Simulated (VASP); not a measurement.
# Honeycomb SnS bilayer, AA': relaxation and electronic structure, part 3 of 3

Wanted: how honeycomb SnS bilayer, AA' relaxes, and what it costs to take an electron out.

VASP 6.6.1; PBEsol with D3(BJ); plane waves and PAW (S, Sn).

So far. Step 4 (Vacuum level and density of states): The vacuum level lies 4.76 eV above the highest filled level at the upper face; the two faces differ by 1.68 eV, the step that the slab's dipole of -0.105 e·Å makes. Step 5 (The slab in a field, field -0.1): Energy at zero smearing: -19.18473 eV.

## 6. The slab in a field, field 0.1

INCAR reads:

```
SYSTEM = SnS
PREC = Normal
ENCUT = 340
EDIFF = 1E-06
NELM = 120
ISMEAR = -1
SIGMA = 0.05
LREAL = .FALSE.
ALGO = Fast
GGA = PS
IVDW = 12
NBANDS = 16
LORBIT = 11
LWAVE = .FALSE.
LCHARG = .FALSE.
KPAR = 2
IDIPOL = 3
LDIPOL = .TRUE.
DIPOL = 0.5 0.5 0.5
EFIELD = 0.1
LVHAR = .TRUE.
```

POSCAR reads:

```
SnS
1.0
    3.6216703166      0.0000000000      0.0000000000
   -1.8108351583      3.1364584983      0.0000000000
    0.0000000000      0.0000000000     23.9200000000
S Sn
2 2
Direct
    0.6666666667      0.3333333333      0.3623155210
    0.3333333333      0.6666666667      0.5750120978
    0.3333333333      0.6666666667      0.4248299032
    0.6666666667      0.3333333333      0.6378424778
```

KPOINTS reads:

```
Automatic mesh
0
Gamma
12 12 1
0 0 0
```

The projector-augmented-wave data sets are S and Sn (PBE family, release 64).

Command:

```console
$ mpirun -np 2 vasp_std
```

Output:

```text
[... set-up lines as in an earlier step ...]
 entering main loop
       N       E                     dE             d eps       ncg     rms          rms(c)
DAV:   1     0.112182552227E+03    0.11218E+03   -0.52940E+03   608   0.643E+02
DAV:   2    -0.370520272569E+01   -0.11589E+03   -0.11125E+03   856   0.141E+02
DAV:   3    -0.185991759254E+02   -0.14894E+02   -0.14710E+02   848   0.591E+01
DAV:   4    -0.189932972796E+02   -0.39412E+00   -0.39314E+00   816   0.119E+01
DAV:   5    -0.190037002745E+02   -0.10403E-01   -0.10389E-01   872   0.187E+00    0.866E+00
RMM:   6    -0.184654916351E+02    0.53821E+00   -0.83373E-01   668   0.377E+00    0.591E+00
RMM:   7    -0.183941633512E+02    0.71328E-01   -0.28444E-01   638   0.245E+00    0.129E+00
RMM:   8    -0.183882684750E+02    0.58949E-02   -0.54050E-02   739   0.137E+00    0.310E-01
RMM:   9    -0.183855553152E+02    0.27132E-02   -0.10040E-02   737   0.644E-01    0.825E-02
RMM:  10    -0.183858599753E+02   -0.30466E-03   -0.31292E-03   840   0.330E-01    0.833E-02
RMM:  11    -0.183858999152E+02   -0.39940E-04   -0.54114E-04   842   0.142E-01    0.563E-02
RMM:  12    -0.183859576868E+02   -0.57772E-04   -0.16867E-04   740   0.725E-02    0.624E-02
RMM:  13    -0.183859590665E+02   -0.13797E-05   -0.57601E-05   772   0.412E-02    0.932E-03
RMM:  14    -0.183860352618E+02   -0.76195E-04   -0.36693E-05   776   0.282E-02    0.907E-03
RMM:  15    -0.183860631542E+02   -0.27892E-04   -0.12691E-05   702   0.152E-02    0.553E-03
RMM:  16    -0.183860767726E+02   -0.13618E-04   -0.52697E-06   677   0.100E-02    0.443E-03
RMM:  17    -0.183860940635E+02   -0.17291E-04   -0.29607E-06   613   0.752E-03    0.110E-03
RMM:  18    -0.183860999594E+02   -0.58959E-05   -0.10730E-06   590   0.396E-03    0.228E-03
RMM:  19    -0.183861066430E+02   -0.66836E-05   -0.65611E-07   520   0.258E-03    0.479E-04
RMM:  20    -0.183861101405E+02   -0.34975E-05   -0.18382E-07   432   0.196E-03    0.109E-03
RMM:  21    -0.183861126679E+02   -0.25273E-05   -0.97527E-08   351   0.142E-03    0.266E-04
RMM:  22    -0.183861133638E+02   -0.69588E-06   -0.27898E-08   272   0.130E-03
   1 F= -.19163695E+02 E0= -.19163694E+02  d E =-.173579E-05
```

Elapsed: 24 s, on 2 MPI ranks of Intel Xeon Platinum 8488C (Sapphire Rapids), shared host; peak memory 0.39 GiB.

Parts of OUTCAR (step 6):

```text
   NELECT =      20.0000    total number of electrons

 dipolmoment           0.000000      0.000000     -0.052562 electrons x Angstroem

 E-fermi :  -1.4989

 k-point     1 :       0.0000    0.0000    0.0000
  band No.  band energies     occupation
    ...
      6      -3.4142      2.00000
      7      -3.4142      2.00000
      8      -2.5859      2.00000
      9      -2.5859      2.00000
     10      -2.4330      2.00000
     11      -0.0355      0.00000
     12       1.1131      0.00000
     13       2.0794      0.00000
     14       2.8210      0.00000
     15       2.8211      0.00000
    ...

 Edisp (eV)   -0.77758

  Total      -0.04672    -0.04672     0.01590     0.00000    -0.00000     0.00000
  in kB      -0.27548    -0.27548     0.09378     0.00000    -0.00000     0.00000
  external pressure =       -0.15 kB  Pullay stress =        0.00 kB

 POSITION                                       TOTAL-FORCE (eV/Angst)
 -----------------------------------------------------------------------------------
      1.81084      1.04549      8.66659         0.000000     -0.000000      0.003982
     -0.00000      2.09097     13.75429        -0.000000      0.000000      0.021684
     -0.00000      2.09097     10.16193        -0.000000     -0.000000     -0.018775
      1.81084      1.04549     15.25719        -0.000000      0.000000     -0.006891
 -----------------------------------------------------------------------------------
    total drift:                                0.000011      0.000018     -0.002254

  FREE ENERGIE OF THE ION-ELECTRON SYSTEM (eV)
  ---------------------------------------------------
  free  energy   TOTEN  =       -19.1636945626 eV

  energy  without entropy=      -19.1636928268  energy(sigma->0) =      -19.16369369

 vacuum level on the upper side and lower side of the slab         1.915         5.055

[... 8 parts as in an earlier step ...]

[... 9 further parts left out ...]
```

Numbers from this step:

- free energy (TOTEN): -19.16 eV
- Fermi energy: -1.499 eV
- dipole moment: 0, 0, -0.05256 e·Å
- gap on the k-mesh: 1.158 eV
- least direct gap on the k-mesh: 1.605 eV

The planar average of the electrostatic potential oscillates, so the rows of the table below give means over windows of 2.5 Å about each position, cut where the curve ends. Its maxima inside the range that stand out by 2 % of the span (Å: eV): 0.4: 6.55, 9.4: -6.20, 12.2: 4.36, 14.5: -6.94, 18.1: 3.91. Its minima: 8.7: -10.2, 10.1: -9.15, 13.8: -11.0, 15.2: -9.94, 23.5: 3.41.

Zero at the Fermi level. Table of planar average of the electrostatic potential by height; means over each step:

```csv
height (Å),planar average of the electrostatic potential (eV)
0.0,6.32
2.5,6.35
5.0,6.09
7.5,1.62
10.0,-6.70
12.5,0.750
15.0,-7.88
17.5,3.34
20.0,3.76
22.5,3.54
```

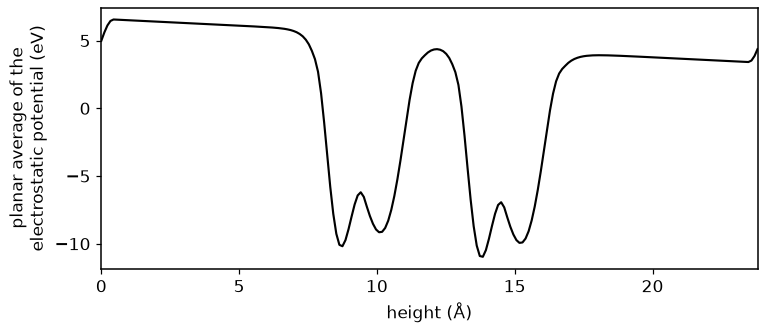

Planar average of the electrostatic potential against height.

Energy at zero smearing: -19.16369 eV.

## 7. Putting the energies together

This step: slab, PBEsol + D3(BJ); plane waves and PAW (VASP 6.6.1).

This step runs nothing: it gathers the runs above.

Numbers from this step:

```yaml
polarisability_per_area_of_the_slab_or_monolayer: 0.6668 Å
ionisation_potential_at_the_upper_face: 4.761 eV
```

VASP counts both for electrons: a positive EFIELD is a field along -c, and a positive dipole, in electrons times A, points along -c. Field, by row:

```csv
EFIELD (eV/Å),dipole along z (e Å),energy change (eV)
-0.1,-0.1578,-0.01315
0,-0.1053,0
0.1,-0.05256,0.007888
```

The polarisability is the slope of the dipole against the field, as a volume for each unit of area.

## 8. Outcome

```yaml
ionisation_potential_of_the_clean_slab: 4.76 eV
polarisability_per_area_of_the_slab_or_monolayer: 0.667 Å
```

In words: The ionisation potential is 4.76 eV at the upper face and 6.44 eV at the lower. The atom that ends on top (Sn) moved outwards by 0.34 Å, counted from the mean of all atoms. Semilocal band edges put the ionisation potential too low and the gap too small. The slab has a gap, so the level below the vacuum is counted from the highest filled level.

[Lines on the potential files, build, host, timing and source positions are cut from VASP's logs without a mark.]

[Logs are printed without paths, hosts, clocks, repeated set-up lines and the standing remarks that a program may print on its own settings, such as how far it seeks lower states.]

[Hosts, paths, dates, database ids (printed as entryN), source tags and the programs' standing remarks are cut or masked in the printed files.]

[Runs that stopped without an error message from VASP are left out.]

[In band tables of VASP the shares of atoms and orbitals are scaled to a sum of 1 inside the atoms' spheres.]
